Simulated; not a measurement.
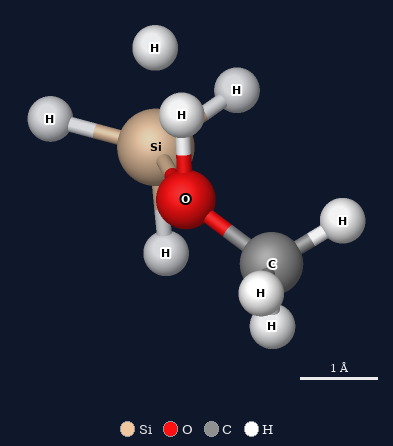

Figure 1. The starting structure (ball-and-stick view, seen at a tilt). Bond lengths as drawn: C–H 1.09 Å, C–O 1.44 Å, H–O 1.13 Å, H–Si 1.49 to 1.51 Å and O–Si 1.87 Å.

## Molecular dynamics, with input and output: CH₈OSi (part 1 of 5)

- system: CH₈OSi
- method: RKS B3LYP-D4/6-31G*

It belongs to a series of runs on one base structure; here: dynamics from the highest image of the converged band.

### The program's output
```
Engine: dft, x86_64-unknown-linux-gnu
Functional definition: B3LYP
  parameter a0 = 0.2
  parameter ax = 0.72
  parameter ac = 0.81
  exchange = (1 - a0 - ax)*slater_x + ax*b88_x + a0*exact_x
  correlation = (1 - ac)*vwn_rpa_c + ac*lyp_c
751 factors; integrals over basis functions are off by at most 5.5e-4 eV
mean field evaluation 1: about -11086.7886 eV, gradient 3.8e1 eV
mean field evaluation 2: about -11083.0964 eV, gradient 5.9e1 eV
mean field evaluation 4: about -11089.6663 eV, gradient 2.4e0 eV
mean field evaluation 8: about -11089.6920 eV, gradient 7.6e-2 eV
mean field -11089.69200103 eV, -407.5386641746 hartree, gradient 4.8e-5 eV, S^2 0.000000; 0 other end points of the search recorded, 0 dependent functions left out
the calculation of the forces begins
reference -11089.69221741 eV, -407.5386721265 hartree; 18, 18 occupied and 47, 47 virtual orbitals, 751 factors
md step     0: t =     0.00 fs  T =   100.0 K  F+E_penalty+E_count = -11089.96900232 eV  E_kin = 0.116334 eV  conserved = -11089.85266832 eV  (23 SCF iters)
these checks for a lower state are left out or cut short: starts, cluster_reference, orbital_swaps, neighbouring_geometries, increment
751 factors; integrals over basis functions are off by at most 5.5e-4 eV
mean field evaluation 16: about -11089.6756 eV, gradient 4.6e-1 eV
mean field -11089.68930126 eV, -407.5385649599 hartree, gradient 2.4e-5 eV, S^2 0.000000; 0 other end points of the search recorded, 0 dependent functions left out
the calculation of the forces begins
reference -11089.68951769 eV, -407.5385729135 hartree; 18, 18 occupied and 47, 47 virtual orbitals, 751 factors
md step     1: t =     0.50 fs  T =    98.0 K  F+E_penalty+E_count = -11089.96661339 eV  E_kin = 0.113987 eV  conserved = -11089.85262613 eV  (22 SCF iters)
[... from here on the SCF iterations and repeated set-up lines of each step are left out, up to the last step ...]
md step     2: t =     1.00 fs  T =    92.3 K  F+E_penalty+E_count = -11089.95996085 eV  E_kin = 0.107432 eV  conserved = -11089.85252863 eV  (22 SCF iters)
md step     3: t =     1.50 fs  T =    84.4 K  F+E_penalty+E_count = -11089.95055381 eV  E_kin = 0.098148 eV  conserved = -11089.85240589 eV  (22 SCF iters)
md step     4: t =     2.00 fs  T =    75.7 K  F+E_penalty+E_count = -11089.94031064 eV  E_kin = 0.088020 eV  conserved = -11089.85229088 eV  (22 SCF iters)
md step     5: t =     2.50 fs  T =    67.8 K  F+E_penalty+E_count = -11089.93104157 eV  E_kin = 0.078831 eV  conserved = -11089.85221015 eV  (22 SCF iters)
md step     6: t =     3.00 fs  T =    61.8 K  F+E_penalty+E_count = -11089.92402069 eV  E_kin = 0.071841 eV  conserved = -11089.85217971 eV  (22 SCF iters)
md step     7: t =     3.50 fs  T =    58.0 K  F+E_penalty+E_count = -11089.91973019 eV  E_kin = 0.067528 eV  conserved = -11089.85220208 eV  (22 SCF iters)
md step     8: t =     4.00 fs  T =    56.4 K  F+E_penalty+E_count = -11089.91782093 eV  E_kin = 0.065555 eV  conserved = -11089.85226598 eV  (22 SCF iters)
md step     9: t =     4.50 fs  T =    55.8 K  F+E_penalty+E_count = -11089.91729269 eV  E_kin = 0.064944 eV  conserved = -11089.85234906 eV  (22 SCF iters)
md step    10: t =     5.00 fs  T =    55.4 K  F+E_penalty+E_count = -11089.91685678 eV  E_kin = 0.064435 eV  conserved = -11089.85242148 eV  (21 SCF iters)
md step    11: t =     5.50 fs  T =    54.1 K  F+E_penalty+E_count = -11089.91540714 eV  E_kin = 0.062953 eV  conserved = -11089.85245417 eV  (23 SCF iters)
md step    12: t =     6.00 fs  T =    51.6 K  F+E_penalty+E_count = -11089.91247342 eV  E_kin = 0.060045 eV  conserved = -11089.85242855 eV  (23 SCF iters)
md step    13: t =     6.50 fs  T =    48.3 K  F+E_penalty+E_count = -11089.90849975 eV  E_kin = 0.056153 eV  conserved = -11089.85234641 eV  (24 SCF iters)
md step    14: t =     7.00 fs  T =    45.2 K  F+E_penalty+E_count = -11089.90480173 eV  E_kin = 0.052568 eV  conserved = -11089.85223391 eV  (22 SCF iters)
md step    15: t =     7.50 fs  T =    43.9 K  F+E_penalty+E_count = -11089.90314912 eV  E_kin = 0.051015 eV  conserved = -11089.85213448 eV  (22 SCF iters)
md step    16: t =     8.00 fs  T =    45.6 K  F+E_penalty+E_count = -11089.90509181 eV  E_kin = 0.053001 eV  conserved = -11089.85209033 eV  (22 SCF iters)
md step    17: t =     8.50 fs  T =    50.9 K  F+E_penalty+E_count = -11089.91131428 eV  E_kin = 0.059193 eV  conserved = -11089.85212079 eV  (22 SCF iters)
md step    18: t =     9.00 fs  T =    59.4 K  F+E_penalty+E_count = -11089.92134305 eV  E_kin = 0.069132 eV  conserved = -11089.85221086 eV  (21 SCF iters)
md step    19: t =     9.50 fs  T =    70.0 K  F+E_penalty+E_count = -11089.93377719 eV  E_kin = 0.081459 eV  conserved = -11089.85231771 eV  (23 SCF iters)
md step    20: t =    10.00 fs  T =    81.3 K  F+E_penalty+E_count = -11089.94694468 eV  E_kin = 0.094554 eV  conserved = -11089.85239095 eV  (24 SCF iters)
md step    21: t =    10.50 fs  T =    92.2 K  F+E_penalty+E_count = -11089.95968285 eV  E_kin = 0.107290 eV  conserved = -11089.85239334 eV  (25 SCF iters)
md step    22: t =    11.00 fs  T =   102.8 K  F+E_penalty+E_count = -11089.97192438 eV  E_kin = 0.119612 eV  conserved = -11089.85231251 eV  (25 SCF iters)
md step    23: t =    11.50 fs  T =   114.1 K  F+E_penalty+E_count = -11089.98490955 eV  E_kin = 0.132750 eV  conserved = -11089.85215985 eV  (25 SCF iters)
md step    24: t =    12.00 fs  T =   128.1 K  F+E_penalty+E_count = -11090.00102673 eV  E_kin = 0.149063 eV  conserved = -11089.85196385 eV  (24 SCF iters)
md step    25: t =    12.50 fs  T =   147.5 K  F+E_penalty+E_count = -11090.02338139 eV  E_kin = 0.171615 eV  conserved = -11089.85176637 eV  (24 SCF iters)
md step    26: t =    13.00 fs  T =   175.0 K  F+E_penalty+E_count = -11090.05516403 eV  E_kin = 0.203535 eV  conserved = -11089.85162898 eV  (24 SCF iters)
md step    27: t =    13.50 fs  T =   212.4 K  F+E_penalty+E_count = -11090.09874856 eV  E_kin = 0.247098 eV  conserved = -11089.85165022 eV  (24 SCF iters)
md step    28: t =    14.00 fs  T =   260.0 K  F+E_penalty+E_count = -11090.15425013 eV  E_kin = 0.302464 eV  conserved = -11089.85178655 eV  (25 SCF iters, 3 dispersion substeps)
md step    29: t =    14.50 fs  T =   314.4 K  F+E_penalty+E_count = -11090.21787506 eV  E_kin = 0.365770 eV  conserved = -11089.85210506 eV  (25 SCF iters, 3 dispersion substeps)
md step    30: t =    15.00 fs  T =   374.7 K  F+E_penalty+E_count = -11090.28846769 eV  E_kin = 0.435924 eV  conserved = -11089.85254335 eV  (24 SCF iters, 3 dispersion substeps)
md step    31: t =    15.50 fs  T =   440.9 K  F+E_penalty+E_count = -11090.36638475 eV  E_kin = 0.512873 eV  conserved = -11089.85351131 eV  (24 SCF iters, 3 dispersion substeps)
md step    32: t =    16.00 fs  T =   501.0 K  F+E_penalty+E_count = -11090.43733139 eV  E_kin = 0.582838 eV  conserved = -11089.85449344 eV  (24 SCF iters, 3 dispersion substeps)
md step    33: t =    16.50 fs  T =   545.5 K  F+E_penalty+E_count = -11090.48926259 eV  E_kin = 0.634572 eV  conserved = -11089.85469092 eV  (24 SCF iters, 3 dispersion substeps)
md step    34: t =    17.00 fs  T =   577.0 K  F+E_penalty+E_count = -11090.52451245 eV  E_kin = 0.671192 eV  conserved = -11089.85332038 eV  (24 SCF iters, 3 dispersion substeps)
md step    35: t =    17.50 fs  T =   615.9 K  F+E_penalty+E_count = -11090.56769688 eV  E_kin = 0.716559 eV  conserved = -11089.85113780 eV  (24 SCF iters, 3 dispersion substeps)
md step    36: t =    18.00 fs  T =   688.8 K  F+E_penalty+E_count = -11090.65192392 eV  E_kin = 0.801264 eV  conserved = -11089.85065957 eV  (24 SCF iters, 3 dispersion substeps)
md step    37: t =    18.50 fs  T =   800.1 K  F+E_penalty+E_count = -11090.78360623 eV  E_kin = 0.930826 eV  conserved = -11089.85278009 eV  (24 SCF iters, 3 dispersion substeps)
md step    38: t =    19.00 fs  T =   924.7 K  F+E_penalty+E_count = -11090.93097338 eV  E_kin = 1.075739 eV  conserved = -11089.85523470 eV  (24 SCF iters, 3 dispersion substeps)
md step    39: t =    19.50 fs  T =  1030.9 K  F+E_penalty+E_count = -11091.05533333 eV  E_kin = 1.199306 eV  conserved = -11089.85602714 eV  (24 SCF iters, 3 dispersion substeps)
md step    40: t =    20.00 fs  T =  1105.3 K  F+E_penalty+E_count = -11091.14117189 eV  E_kin = 1.285881 eV  conserved = -11089.85529066 eV  (24 SCF iters, 3 dispersion substeps)
md step    41: t =    20.50 fs  T =  1154.6 K  F+E_penalty+E_count = -11091.19722610 eV  E_kin = 1.343198 eV  conserved = -11089.85402774 eV  (24 SCF iters, 3 dispersion substeps)
md step    42: t =    21.00 fs  T =  1194.2 K  F+E_penalty+E_count = -11091.24231266 eV  E_kin = 1.389285 eV  conserved = -11089.85302734 eV  (25 SCF iters, 3 dispersion substeps)
md step    43: t =    21.50 fs  T =  1236.5 K  F+E_penalty+E_count = -11091.29091144 eV  E_kin = 1.438451 eV  conserved = -11089.85246069 eV  (24 SCF iters, 3 dispersion substeps)
md step    44: t =    22.00 fs  T =  1287.4 K  F+E_penalty+E_count = -11091.34978532 eV  E_kin = 1.497648 eV  conserved = -11089.85213703 eV  (24 SCF iters, 3 dispersion substeps)
md step    45: t =    22.50 fs  T =  1350.5 K  F+E_penalty+E_count = -11091.42312844 eV  E_kin = 1.571034 eV  conserved = -11089.85209422 eV  (24 SCF iters, 3 dispersion substeps)
md step    46: t =    23.00 fs  T =  1427.3 K  F+E_penalty+E_count = -11091.51289505 eV  E_kin = 1.660423 eV  conserved = -11089.85247249 eV  (24 SCF iters, 3 dispersion substeps)
md step    47: t =    23.50 fs  T =  1514.2 K  F+E_penalty+E_count = -11091.61518277 eV  E_kin = 1.761514 eV  conserved = -11089.85366850 eV  (24 SCF iters, 3 dispersion substeps)
md step    48: t =    24.00 fs  T =  1595.9 K  F+E_penalty+E_count = -11091.71203283 eV  E_kin = 1.856537 eV  conserved = -11089.85549580 eV  (24 SCF iters, 3 dispersion substeps)
md step    49: t =    24.50 fs  T =  1650.2 K  F+E_penalty+E_count = -11091.77650564 eV  E_kin = 1.919700 eV  conserved = -11089.85680587 eV  (25 SCF iters, 3 dispersion substeps)
md step    50: t =    25.00 fs  T =  1665.1 K  F+E_penalty+E_count = -11091.79288611 eV  E_kin = 1.937043 eV  conserved = -11089.85584309 eV  (23 SCF iters, 3 dispersion substeps)
md step    51: t =    25.50 fs  T =  1657.9 K  F+E_penalty+E_count = -11091.78097446 eV  E_kin = 1.928645 eV  conserved = -11089.85232926 eV  (24 SCF iters, 3 dispersion substeps)
md step    52: t =    26.00 fs  T =  1671.7 K  F+E_penalty+E_count = -11091.79470186 eV  E_kin = 1.944718 eV  conserved = -11089.84998356 eV  (24 SCF iters, 3 dispersion substeps)
md step    53: t =    26.50 fs  T =  1732.4 K  F+E_penalty+E_count = -11091.86760244 eV  E_kin = 2.015407 eV  conserved = -11089.85219576 eV  (24 SCF iters, 3 dispersion substeps)
md step    54: t =    27.00 fs  T =  1815.3 K  F+E_penalty+E_count = -11091.96785613 eV  E_kin = 2.111828 eV  conserved = -11089.85602777 eV  (24 SCF iters, 3 dispersion substeps)
md step    55: t =    27.50 fs  T =  1873.8 K  F+E_penalty+E_count = -11092.03731290 eV  E_kin = 2.179913 eV  conserved = -11089.85739993 eV  (24 SCF iters, 3 dispersion substeps)
md step    56: t =    28.00 fs  T =  1886.1 K  F+E_penalty+E_count = -11092.05039791 eV  E_kin = 2.194169 eV  conserved = -11089.85622872 eV  (24 SCF iters, 3 dispersion substeps)
md step    57: t =    28.50 fs  T =  1862.3 K  F+E_penalty+E_count = -11092.02074875 eV  E_kin = 2.166491 eV  conserved = -11089.85425797 eV  (24 SCF iters, 3 dispersion substeps)
md step    58: t =    29.00 fs  T =  1826.3 K  F+E_penalty+E_count = -11091.97735322 eV  E_kin = 2.124616 eV  conserved = -11089.85273748 eV  (24 SCF iters, 3 dispersion substeps)
md step    59: t =    29.50 fs  T =  1797.7 K  F+E_penalty+E_count = -11091.94339229 eV  E_kin = 2.091374 eV  conserved = -11089.85201839 eV  (24 SCF iters, 3 dispersion substeps)
md step    60: t =    30.00 fs  T =  1785.5 K  F+E_penalty+E_count = -11091.92909213 eV  E_kin = 2.077199 eV  conserved = -11089.85189286 eV  (24 SCF iters, 3 dispersion substeps)
md step    61: t =    30.50 fs  T =  1791.3 K  F+E_penalty+E_count = -11091.93621834 eV  E_kin = 2.083909 eV  conserved = -11089.85230948 eV  (24 SCF iters, 3 dispersion substeps)
md step    62: t =    31.00 fs  T =  1810.3 K  F+E_penalty+E_count = -11091.95945418 eV  E_kin = 2.106014 eV  conserved = -11089.85343978 eV  (24 SCF iters, 3 dispersion substeps)
md step    63: t =    31.50 fs  T =  1828.2 K  F+E_penalty+E_count = -11091.98209664 eV  E_kin = 2.126811 eV  conserved = -11089.85528605 eV  (24 SCF iters, 3 dispersion substeps)
md step    64: t =    32.00 fs  T =  1821.7 K  F+E_penalty+E_count = -11091.97627402 eV  E_kin = 2.119225 eV  conserved = -11089.85704881 eV  (24 SCF iters, 3 dispersion substeps)
md step    65: t =    32.50 fs  T =  1771.5 K  F+E_penalty+E_count = -11091.91792430 eV  E_kin = 2.060815 eV  conserved = -11089.85710946 eV  (24 SCF iters, 3 dispersion substeps)
md step    66: t =    33.00 fs  T =  1682.5 K  F+E_penalty+E_count = -11091.81151084 eV  E_kin = 1.957344 eV  conserved = -11089.85416704 eV  (24 SCF iters, 3 dispersion substeps)
md step    67: t =    33.50 fs  T =  1594.1 K  F+E_penalty+E_count = -11091.70483972 eV  E_kin = 1.854530 eV  conserved = -11089.85030955 eV  (24 SCF iters, 3 dispersion substeps)
md step    68: t =    34.00 fs  T =  1551.0 K  F+E_penalty+E_count = -11091.65463302 eV  E_kin = 1.804379 eV  conserved = -11089.85025442 eV  (24 SCF iters, 3 dispersion substeps)
md step    69: t =    34.50 fs  T =  1554.3 K  F+E_penalty+E_count = -11091.66201010 eV  E_kin = 1.808176 eV  conserved = -11089.85383419 eV  (24 SCF iters, 3 dispersion substeps)
md step    70: t =    35.00 fs  T =  1563.0 K  F+E_penalty+E_count = -11091.67460060 eV  E_kin = 1.818243 eV  conserved = -11089.85635778 eV  (25 SCF iters, 3 dispersion substeps)
md step    71: t =    35.50 fs  T =  1542.9 K  F+E_penalty+E_count = -11091.65089938 eV  E_kin = 1.794877 eV  conserved = -11089.85602210 eV  (23 SCF iters, 3 dispersion substeps)
md step    72: t =    36.00 fs  T =  1492.7 K  F+E_penalty+E_count = -11091.59076268 eV  E_kin = 1.736529 eV  conserved = -11089.85423326 eV  (24 SCF iters, 3 dispersion substeps)
md step    73: t =    36.50 fs  T =  1432.3 K  F+E_penalty+E_count = -11091.51879038 eV  E_kin = 1.666265 eV  conserved = -11089.85252510 eV  (24 SCF iters, 3 dispersion substeps)
md step    74: t =    37.00 fs  T =  1383.3 K  F+E_penalty+E_count = -11091.46073980 eV  E_kin = 1.609197 eV  conserved = -11089.85154311 eV  (24 SCF iters, 3 dispersion substeps)
md step    75: t =    37.50 fs  T =  1358.3 K  F+E_penalty+E_count = -11091.43140116 eV  E_kin = 1.580143 eV  conserved = -11089.85125862 eV  (24 SCF iters, 3 dispersion substeps)
md step    76: t =    38.00 fs  T =  1361.0 K  F+E_penalty+E_count = -11091.43485887 eV  E_kin = 1.583293 eV  conserved = -11089.85156570 eV  (24 SCF iters, 3 dispersion substeps)
md step    77: t =    38.50 fs  T =  1387.6 K  F+E_penalty+E_count = -11091.46679155 eV  E_kin = 1.614262 eV  conserved = -11089.85252919 eV  (24 SCF iters, 3 dispersion substeps)
md step    78: t =    39.00 fs  T =  1425.7 K  F+E_penalty+E_count = -11091.51273308 eV  E_kin = 1.658538 eV  conserved = -11089.85419515 eV  (24 SCF iters, 3 dispersion substeps)
md step    79: t =    39.50 fs  T =  1453.8 K  F+E_penalty+E_count = -11091.54734227 eV  E_kin = 1.691285 eV  conserved = -11089.85605734 eV  (24 SCF iters, 3 dispersion substeps)
md step    80: t =    40.00 fs  T =  1450.6 K  F+E_penalty+E_count = -11091.54433585 eV  E_kin = 1.687578 eV  conserved = -11089.85675819 eV  (24 SCF iters, 3 dispersion substeps)
md step    81: t =    40.50 fs  T =  1412.7 K  F+E_penalty+E_count = -11091.49814056 eV  E_kin = 1.643454 eV  conserved = -11089.85468653 eV  (24 SCF iters, 3 dispersion substeps)
md step    82: t =    41.00 fs  T =  1369.8 K  F+E_penalty+E_count = -11091.44442217 eV  E_kin = 1.593601 eV  conserved = -11089.85082157 eV  (24 SCF iters, 3 dispersion substeps)
md step    83: t =    41.50 fs  T =  1367.6 K  F+E_penalty+E_count = -11091.44072483 eV  E_kin = 1.590954 eV  conserved = -11089.84977056 eV  (25 SCF iters, 3 dispersion substeps)
md step    84: t =    42.00 fs  T =  1417.4 K  F+E_penalty+E_count = -11091.50195390 eV  E_kin = 1.648876 eV  conserved = -11089.85307780 eV  (24 SCF iters, 3 dispersion substeps)
md step    85: t =    42.50 fs  T =  1481.7 K  F+E_penalty+E_count = -11091.58010636 eV  E_kin = 1.723720 eV  conserved = -11089.85638671 eV  (24 SCF iters, 3 dispersion substeps)
md step    86: t =    43.00 fs  T =  1518.2 K  F+E_penalty+E_count = -11091.62297637 eV  E_kin = 1.766223 eV  conserved = -11089.85675386 eV  (24 SCF iters, 3 dispersion substeps)
md step    87: t =    43.50 fs  T =  1516.7 K  F+E_penalty+E_count = -11091.61947796 eV  E_kin = 1.764383 eV  conserved = -11089.85509446 eV  (24 SCF iters, 3 dispersion substeps)
md step    88: t =    44.00 fs  T =  1494.0 K  F+E_penalty+E_count = -11091.59118574 eV  E_kin = 1.738066 eV  conserved = -11089.85311947 eV  (24 SCF iters, 3 dispersion substeps)
md step    89: t =    44.50 fs  T =  1474.8 K  F+E_penalty+E_count = -11091.56738033 eV  E_kin = 1.715648 eV  conserved = -11089.85173229 eV  (24 SCF iters, 3 dispersion substeps)
md step    90: t =    45.00 fs  T =  1477.0 K  F+E_penalty+E_count = -11091.56937270 eV  E_kin = 1.718249 eV  conserved = -11089.85112374 eV  (22 SCF iters, 3 dispersion substeps)
md step    91: t =    45.50 fs  T =  1508.8 K  F+E_penalty+E_count = -11091.60645756 eV  E_kin = 1.755203 eV  conserved = -11089.85125487 eV  (23 SCF iters, 3 dispersion substeps)
md step    92: t =    46.00 fs  T =  1568.3 K  F+E_penalty+E_count = -11091.67665644 eV  E_kin = 1.824500 eV  conserved = -11089.85215620 eV  (24 SCF iters, 3 dispersion substeps)
md step    93: t =    46.50 fs  T =  1643.7 K  F+E_penalty+E_count = -11091.76603401 eV  E_kin = 1.912185 eV  conserved = -11089.85384945 eV  (24 SCF iters, 3 dispersion substeps)
md step    94: t =    47.00 fs  T =  1712.9 K  F+E_penalty+E_count = -11091.84856586 eV  E_kin = 1.992641 eV  conserved = -11089.85592488 eV  (24 SCF iters, 3 dispersion substeps)
md step    95: t =    47.50 fs  T =  1751.0 K  F+E_penalty+E_count = -11091.89420031 eV  E_kin = 2.037062 eV  conserved = -11089.85713847 eV  (23 SCF iters, 3 dispersion substeps)
md step    96: t =    48.00 fs  T =  1747.8 K  F+E_penalty+E_count = -11091.88904892 eV  E_kin = 2.033312 eV  conserved = -11089.85573663 eV  (23 SCF iters, 3 dispersion substeps)
md step    97: t =    48.50 fs  T =  1725.2 K  F+E_penalty+E_count = -11091.85903597 eV  E_kin = 2.007052 eV  conserved = -11089.85198437 eV  (24 SCF iters, 3 dispersion substeps)
md step    98: t =    49.00 fs  T =  1728.2 K  F+E_penalty+E_count = -11091.86065464 eV  E_kin = 2.010497 eV  conserved = -11089.85015757 eV  (24 SCF iters, 3 dispersion substeps)
md step    99: t =    49.50 fs  T =  1776.7 K  F+E_penalty+E_count = -11091.91982703 eV  E_kin = 2.066936 eV  conserved = -11089.85289114 eV  (24 SCF iters, 3 dispersion substeps)
md step   100: t =    50.00 fs  T =  1840.1 K  F+E_penalty+E_count = -11091.99709292 eV  E_kin = 2.140648 eV  conserved = -11089.85644527 eV  (24 SCF iters, 3 dispersion substeps)
md step   101: t =    50.50 fs  T =  1874.1 K  F+E_penalty+E_count = -11092.03745644 eV  E_kin = 2.180223 eV  conserved = -11089.85723373 eV  (24 SCF iters, 3 dispersion substeps)
md step   102: t =    51.00 fs  T =  1863.4 K  F+E_penalty+E_count = -11092.02352902 eV  E_kin = 2.167789 eV  conserved = -11089.85574007 eV  (25 SCF iters, 3 dispersion substeps)
md step   103: t =    51.50 fs  T =  1822.3 K  F+E_penalty+E_count = -11091.97373038 eV  E_kin = 2.119986 eV  conserved = -11089.85374484 eV  (23 SCF iters, 3 dispersion substeps)
md step   104: t =    52.00 fs  T =  1774.9 K  F+E_penalty+E_count = -11091.91713456 eV  E_kin = 2.064845 eV  conserved = -11089.85228996 eV  (24 SCF iters, 3 dispersion substeps)
md step   105: t =    52.50 fs  T =  1740.1 K  F+E_penalty+E_count = -11091.87601828 eV  E_kin = 2.024383 eV  conserved = -11089.85163479 eV  (25 SCF iters, 3 dispersion substeps)
md step   106: t =    53.00 fs  T =  1726.7 K  F+E_penalty+E_count = -11091.86044103 eV  E_kin = 2.008725 eV  conserved = -11089.85171651 eV  (25 SCF iters, 3 dispersion substeps)
md step   107: t =    53.50 fs  T =  1733.4 K  F+E_penalty+E_count = -11091.86904708 eV  E_kin = 2.016545 eV  conserved = -11089.85250224 eV  (24 SCF iters, 3 dispersion substeps)
md step   108: t =    54.00 fs  T =  1749.7 K  F+E_penalty+E_count = -11091.88953653 eV  E_kin = 2.035549 eV  conserved = -11089.85398788 eV  (24 SCF iters, 3 dispersion substeps)
md step   109: t =    54.50 fs  T =  1756.2 K  F+E_penalty+E_count = -11091.89896729 eV  E_kin = 2.043114 eV  conserved = -11089.85585367 eV  (24 SCF iters, 3 dispersion substeps)
md step   110: t =    55.00 fs  T =  1730.6 K  F+E_penalty+E_count = -11091.87026410 eV  E_kin = 2.013248 eV  conserved = -11089.85701624 eV  (25 SCF iters, 3 dispersion substeps)
md step   111: t =    55.50 fs  T =  1662.8 K  F+E_penalty+E_count = -11091.79015273 eV  E_kin = 1.934404 eV  conserved = -11089.85574840 eV  (24 SCF iters, 3 dispersion substeps)
md step   112: t =    56.00 fs  T =  1574.1 K  F+E_penalty+E_count = -11091.68307489 eV  E_kin = 1.831187 eV  conserved = -11089.85188802 eV  (24 SCF iters, 3 dispersion substeps)
md step   113: t =    56.50 fs  T =  1511.8 K  F+E_penalty+E_count = -11091.60812341 eV  E_kin = 1.758765 eV  conserved = -11089.84935805 eV  (24 SCF iters, 3 dispersion substeps)
```

The B3LYP-D4/6-31G* dynamics run behind this (11 atoms in its input) took 4 min (wall time) on one thread of Intel Xeon 6975P-C (Granite Rapids), with a peak memory of 0.14 GiB. The command was `dft run input.yaml --threads 1 --pin off --max-ram 2048MiB --backend cpu --events-out ev --progress --plain --runs-dir out`. The host was shared, and the program was a development build.
